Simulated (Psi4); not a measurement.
Run report: H3O (charge +1), excited-state calculation

The run: excited-state calculation of H3O, charge +1. Method and program: TDA (CAM-B3LYP)/def2-SVP, RKS (Psi4 1.11).

The geometry comes from this level: PBE0-D4/def2-TZVP.

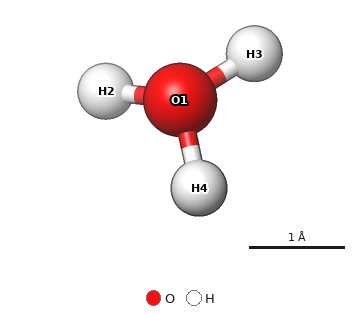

**Figure 1.** The input geometry (ball-and-stick view, seen at a tilt; atoms are numbered from 1 in the order of the input).

Input (run.py):
```python
import psi4

psi4.set_memory('1600 MB')
psi4.set_num_threads(1)
psi4.core.set_output_file('run.log', False)

molecule = psi4.geometry("""
1 1
O      0.34387346    -0.10714747    -0.09970195
H      0.41396340     1.73560006     0.02861045
H     -0.77269012    -0.69596723    -1.45013803
H      0.01485325    -0.93248536     1.52126732
units bohr
symmetry c1
""")

psi4.set_options({
    'basis': 'def2-SVP',
    'puream': True,
    'scf_type': 'pk',
    'dft_radial_points': 99,
    'dft_spherical_points': 590,
    'save_jk': True,
})

from psi4.driver.procrouting.response.scf_response import tdscf_excitations
result, w = psi4.energy("cam-b3lyp", return_wfn=True)
states = tdscf_excitations(w, states=8, tda=True)
for k, s in enumerate(states, 1):
    print(f"root {k}: {s['EXCITATION ENERGY'] * 27.211386:.4f} eV  f = {s['OSCILLATOR STRENGTH (LEN)']:.4f}  {s['SYMMETRY']}")
print(f'cam-b3lyp energy: {result:.10f} Eh')
for k, v in sorted(psi4.core.scalar_variables().items()):
    print(f'{k:45s} {v:18.10f}')
```

Run as:
```bash
python run.py
```

Output:
```
=> Loading Basis Set <=

    Name: DEF2-SVP
    Role: ORBITAL
    Keyword: BASIS

         ---------------------------------------------------------
                                   SCF
                              RKS Reference
                        1 Threads,   1525 MiB Core
         ---------------------------------------------------------

  ==> Geometry <==

    Molecular point group: c1
    Full point group: C1

    Geometry (in Bohr), charge = 1, multiplicity = 1:

       Center              X                  Y                   Z               Mass
    ------------   -----------------  -----------------  -----------------  -----------------
         O            0.072890352674    -0.022711891809    -0.021135678446    15.994914619570
         H            0.142980292674     1.820035638191     0.107176721554     1.007825032230
         H           -1.043673227326    -0.611531651809    -1.371571758446     1.007825032230
         H           -0.256129857326    -0.848049781809     1.599833591554     1.007825032230

  Running in c1 symmetry.

  Rotational constants: A =     11.10463  B =     11.10224  C =      6.28347 [cm^-1]
  Rotational constants: A = 332908.38153  B = 332836.90088  C = 188373.68454 [MHz]
  Nuclear repulsion =   13.956307389084099

  Charge       = 1
  Multiplicity = 1
  Electrons    = 10
  Nalpha       = 5
  Nbeta        = 5

  ==> Algorithm <==

  SCF Algorithm Type is PK.
  DIIS enabled.
  MOM disabled.
  Fractional occupation disabled.
  Guess Type is SAD.
  Energy threshold   = 1.00e-06
  Density threshold  = 1.00e-06
  Integral threshold = 1.00e-12

  ==> Primary Basis <==

  Basis Set: DEF2-SVP
    Blend: DEF2-SVP
    Number of shells: 15
    Number of basis functions: 29
    Number of Cartesian functions: 30
    Spherical Harmonics?: true
    Max angular momentum: 2

  ==> DFT Potential <==

   => LibXC <=

    Version 7.1.2

   => Composite Functional: CAM-B3LYP <=

    CAM-B3LYP Hyb-GGA Exchange-Correlation Functional

    Deriv               =              1
    GGA                 =           TRUE
    Meta                =          FALSE

    Exchange Hybrid     =           TRUE
    MP2 Hybrid          =          FALSE

   => Exchange Functionals <=

    0.3500         Becke 88 [omega = 0.3300]
    0.4600   Short-range recipe for B88 functional - erf [omega = 0.3300]

   => Exact (HF) Exchange <=

    0.4600            HF,LR [omega = 0.3300]
    0.1900               HF

   => Correlation Functionals <=

    0.1900   Vosko, Wilk & Nusair (VWN5)
    0.8100   Lee, Yang & Parr

   => LibXC Density Thresholds  <==

    XC_HYB_GGA_XC_CAM_B3LYP:  1.00E-14

   => Molecular Quadrature <=

    Radial Scheme          =       TREUTLER
    Pruning Scheme         =           NONE
    Nuclear Scheme         =       TREUTLER

    Blocking Scheme        =         OCTREE
    BS radius alpha        =              1
    Pruning alpha          =              1
    Radial Points          =             99
    Spherical Points       =            590
    Total Points           =         225787
    Total Blocks           =           1702
    Max Points             =            256
    Max Functions          =             29
    Weights Tolerance      =       1.00E-15

  ==> Integral Setup <==

  Using in-core PK algorithm.
   Calculation information:
      Number of atoms:                   4
      Number of AO shells:              15
      Number of primitives:             27
      Number of atomic orbitals:        30
      Number of basis functions:        29

      Integral cutoff                 1.00e-12
      Number of threads:                 1

  Performing in-core PK
  Using 284490 doubles for integral storage.
  We computed 7260 shell quartets total.
  Whereas there are 7260 unique shell quartets.

  Computing range-separated integrals for PK
  We computed 7260 wK shell quartets total.
  Whereas there are 7260 wK unique shell quartets.

  ==> DiskJK: Disk-Based J/K Matrices <==

    J tasked:                  Yes
    K tasked:                  Yes
    wK tasked:                 Yes
    Omega:               3.300E-01
    Memory [MiB]:              955
    Schwarz Cutoff:          1E-12

  Cached 100.0% of DFT collocation blocks in 0.185 [GiB].

  Minimum eigenvalue in the overlap matrix is 3.4290232486E-02.
  Reciprocal condition number of the overlap matrix is 7.7708835459E-03.
    Using symmetric orthogonalization.

  ==> Pre-Iterations <==

  SCF Guess: Superposition of Atomic Densities via on-the-fly atomic UHF (no occupation information).

   -------------------------
    Irrep   Nso     Nmo
   -------------------------
     A         29      29
   -------------------------
    Total      29      29
   -------------------------

  ==> Iterations <==

                        Total Energy        Delta E     RMS |[F,P]|

   @RKS iter SAD:   -76.74818986110652   -7.67482e+01   0.00000e+00
   @RKS iter   1:   -76.56560862749110    1.82581e-01   1.24269e-02 DIIS/ADIIS
   @RKS iter   2:   -76.57087095548719   -5.26233e-03   1.23409e-02 DIIS/ADIIS
   @RKS iter   3:   -76.61386458148340   -4.29936e-02   7.45271e-04 DIIS/ADIIS
   @RKS iter   4:   -76.61406063541872   -1.96054e-04   1.10192e-04 DIIS/ADIIS
   @RKS iter   5:   -76.61406423872079   -3.60330e-06   1.49827e-05 DIIS
   @RKS iter   6:   -76.61406432452375   -8.58030e-08   9.65138e-07 DIIS
  Energy and wave function converged.

  ==> Post-Iterations <==

   Electrons on quadrature grid:
      Ntotal   =    9.9999999879 ; deviation = -1.210e-08

    Orbital Energies [Eh]
    ---------------------

    Doubly Occupied:

       1A    -19.646614     2A     -1.516557     3A     -1.010287
       4A     -1.010257     5A     -0.812200

    Virtual:

       6A     -0.217415     7A     -0.120931     8A     -0.120930
       9A      0.272868    10A      0.272920    11A      0.328319
      12A      0.589577    13A      0.665570    14A      0.665579
      15A      0.853936    16A      0.970499    17A      0.970577
      18A      1.307360    19A      1.556307    20A      1.613365
      21A      1.613431    22A      1.934648    23A      1.934692
      24A      2.086802    25A      2.837047    26A      2.837131
      27A      3.091168    28A      3.380215    29A      3.380362

    Final Occupation by Irrep:
              A
    DOCC [     5 ]
    NA   [     5 ]
    NB   [     5 ]

  @RKS Final Energy:   -76.61406432452375

   => Energetics <=

    Nuclear Repulsion Energy =             13.9563073890840990
    One-Electron Energy =                -128.4553893639870239
    Two-Electron Energy =                  44.7516657767004062
    DFT Exchange-Correlation Energy =      -6.8666481263212589
    Empirical Dispersion Energy =           0.0000000000000000
    VV10 Nonlocal Energy =                  0.0000000000000000
    Total Energy =                        -76.6140643245237811

Computation Completed

Properties will be evaluated at   0.000000,   0.000000,   0.000000 [a0]

Properties computed using the SCF density matrix

 Multipole Moments:

 ------------------------------------------------------------------------------------
     Multipole            Electronic (a.u.)      Nuclear  (a.u.)        Total (a.u.)
 ------------------------------------------------------------------------------------

 L = 1.  Multiply by 2.5417464519 to convert [e a0] to [Debye]
 Dipole X            :         -0.0188894           -0.5737000           -0.5925894
 Dipole Y            :          0.0059165            0.1787591            0.1846756
 Dipole Z            :          0.0054506            0.1663531            0.1718038
 Magnitude           :                                                    0.6440371

 ------------------------------------------------------------------------------------

	total time  =          3 seconds =       0.05 minutes

******************************************************************************************
**********                               WARNING                                **********
**********       The names of excited state variables changed between 1.5       **********
**********     and 1.6. For a quick solution, remove the symmetry specifier     **********
**********   from the variable name. For full details, see 'Notes on Psivars'   **********
**********                        in the documentation.                         **********
******************************************************************************************

         ---------------------------------------------------------
                         TDSCF excitation energies
         ---------------------------------------------------------

  ==> Options <==

     Residual threshold  : 1.0000e-04
     Initial guess       : denominators
     Reference           : RHF
     Solver type         : TDA (Davidson)

  ==> Requested Excitations <==

      8 singlet states with A symmetry

  ==> Seeking the lowest 8 singlet states with A symmetry

                         Generalized Davidson Solver

  ==> Options <==

    Max number of iterations        = 60
    Eigenvector tolerance           = 1.0000e-04
    Max number of expansion vectors = 1600

  => Iterations <=
                           Max[D[value]]     Max[|R|]   # vectors
  DavidsonSolver iter   1:   7.22876e-01  6.77021e-02     32
  DavidsonSolver iter   2:   1.58439e-03  3.31197e-03     40
  DavidsonSolver iter   3:   4.33009e-06  1.80521e-04     48
  DavidsonSolver iter   4:   7.49845e-09  6.52907e-05     52      Converged

******************************************************************************************
**********                               WARNING                                **********
**********  Length-gauge rotatory strengths are **NOT** gauge-origin invariant  **********
******************************************************************************************

                                    Excitation Energy         Total Energy        Oscillator Strength             Rotatory Strength
     #   Sym: GS->ES (Trans)        au              eV              au          au (length)    au (velocity)    au (length)    au (velocity)
    ---- -------------------- --------------- --------------- --------------- --------------- --------------- --------------- ---------------
     1        A->A (1 A)       0.42406         11.53918       -76.19001        0.0283          0.0893         -0.0000         -0.0000
     2        A->A (1 A)       0.50716         13.80040       -76.10691        0.0145          0.0044         -0.0000         -0.0000
     3        A->A (1 A)       0.50716         13.80049       -76.10691        0.0145          0.0044          0.0000          0.0000
     4        A->A (1 A)       0.62756         17.07685       -75.98650        0.2063          0.1954          0.0000          0.0000
     5        A->A (1 A)       0.62760         17.07776       -75.98647        0.2064          0.1954         -0.0000         -0.0000
     6        A->A (1 A)       0.70316         19.13395       -75.91090        0.0000          0.0000         -0.0000         -0.0000
     7        A->A (1 A)       0.72192         19.64437       -75.89215        0.2216          0.1370         -0.0000         -0.0000
     8        A->A (1 A)       0.72192         19.64438       -75.89215        0.2216          0.1370          0.0000          0.0000

Contributing excitations
Only contributions with abs(coeff) > 1.00e-01 will be printed:

Excited State    1 (1 A):   0.42406 au   107.45 nm f = 0.0283
  Sums of squares: Xssq =  1.000000e+00
      5a  ->   6a     0.997443 (99.489%)

Excited State    2 (1 A):   0.50716 au   89.84 nm f = 0.0145
  Sums of squares: Xssq =  1.000000e+00
      5a  ->   7a     0.817387 (66.812%)
      5a  ->   8a     0.568124 (32.276%)

Excited State    3 (1 A):   0.50716 au   89.84 nm f = 0.0145
  Sums of squares: Xssq =  1.000000e+00
      5a  ->   7a     0.568124 (32.276%)
      5a  ->   8a    -0.817387 (66.812%)

Excited State    4 (1 A):   0.62756 au   72.60 nm f = 0.2063
  Sums of squares: Xssq =  1.000000e+00
      4a  ->   6a     0.996677 (99.336%)

Excited State    5 (1 A):   0.62760 au   72.60 nm f = 0.2064
  Sums of squares: Xssq =  1.000000e+00
      3a  ->   6a    -0.996673 (99.336%)

Excited State    6 (1 A):   0.70316 au   64.80 nm f = 0.0000
  Sums of squares: Xssq =  1.000000e+00
      3a  ->   7a     0.434594 (18.887%)
      3a  ->   8a     0.553191 (30.602%)
      4a  ->   7a    -0.554201 (30.714%)
      4a  ->   8a     0.435289 (18.948%)

Excited State    7 (1 A):   0.72192 au   63.11 nm f = 0.2216
  Sums of squares: Xssq =  1.000000e+00
      3a  ->   7a     0.130658 ( 1.707%)
      3a  ->   8a     0.690858 (47.728%)
      4a  ->   7a     0.690043 (47.616%)
      4a  ->   8a    -0.129878 ( 1.687%)

Excited State    8 (1 A):   0.72192 au   63.11 nm f = 0.2216
  Sums of squares: Xssq =  1.000000e+00
      3a  ->   7a    -0.690531 (47.683%)
      3a  ->   8a     0.130014 ( 1.690%)
      4a  ->   7a     0.130522 ( 1.704%)
      4a  ->   8a     0.690374 (47.662%)

******************************************************************************************
**********                               WARNING                                **********
**********       The names of excited state variables changed between 1.5       **********
**********     and 1.6. For a quick solution, remove the symmetry specifier     **********
**********   from the variable name. For full details, see 'Notes on Psivars'   **********
**********                        in the documentation.                         **********
******************************************************************************************
```

Standard output:
```
root 1: 11.5392 eV  f = 0.0283  A
root 2: 13.8004 eV  f = 0.0145  A
root 3: 13.8005 eV  f = 0.0145  A
root 4: 17.0769 eV  f = 0.2063  A
root 5: 17.0778 eV  f = 0.2064  A
root 6: 19.1339 eV  f = 0.0000  A
root 7: 19.6444 eV  f = 0.2216  A
root 8: 19.6444 eV  f = 0.2216  A
cam-b3lyp energy: -76.6140643245 Eh
CURRENT ENERGY                                    -76.6140643245
CURRENT REFERENCE ENERGY                          -76.6140643245
DD SOLVATION ENERGY                                 0.0000000000
DFT FUNCTIONAL TOTAL ENERGY                       -76.6140643245
DFT TOTAL ENERGY                                  -76.6140643245
DFT VV10 ENERGY                                     0.0000000000
DFT XC ENERGY                                      -6.8666481263
GRID ELECTRONS ALPHA                                4.9999999939
GRID ELECTRONS BETA                                 4.9999999939
GRID ELECTRONS TOTAL                                9.9999999879
NUCLEAR REPULSION ENERGY                           13.9563073891
ONE-ELECTRON ENERGY                              -128.4553893640
PCM POLARIZATION ENERGY                             0.0000000000
PE ENERGY                                           0.0000000000
SCF ITERATION ENERGY                              -76.6140643245
SCF ITERATIONS                                      6.0000000000
SCF TOTAL ENERGY                                  -76.6140643245
TWO-ELECTRON ENERGY                                44.7516657767
XC GRID RADIAL POINTS                              99.0000000000
XC GRID SPHERICAL POINTS                          590.0000000000
XC GRID TOTAL POINTS                           225787.0000000000
```

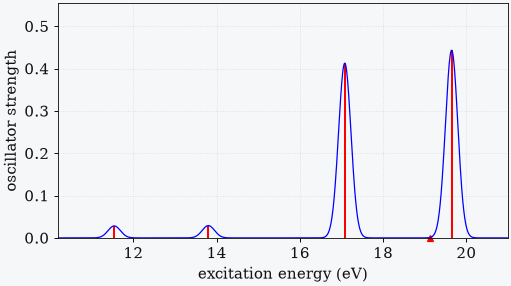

**Figure 2.** Computed excitations as sticks (degenerate states added up, dark ones marked on the axis), with a Gaussian envelope of 0.35 eV full width at half maximum, scaled to the tallest. Of the 8 states the lowest lies at 11.54 eV (f = 0.028); the strongest line is at 19.64 eV, or 63 nm (f = 0.443, summed over 2 states that lie within 0.004 eV).

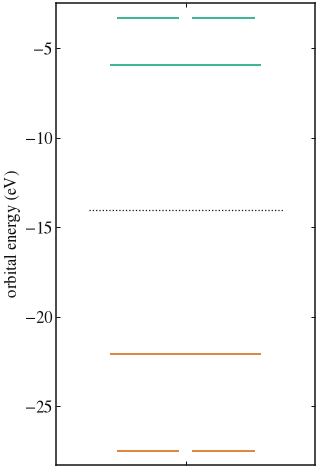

**Figure 3.** Orbital energies near the frontier; the dotted line parts filled from empty levels, and levels within 0.02 eV of each other stand side by side. Highest filled −22.10 eV, lowest empty −5.92 eV, 16.18 eV apart.

Results in brief:

```csv
quantity,value
outcome,converged
total energy,−76.614064 hartree
basis functions,29
HOMO,−22.10 eV
LUMO,−5.92 eV
lowest excitation,11.54 eV
hardware,"1 thread of Intel Xeon @ 2.70GHz, 189 GiB of memory available, shared host"
wall time,13 s
peak memory,0.41 GiB
```
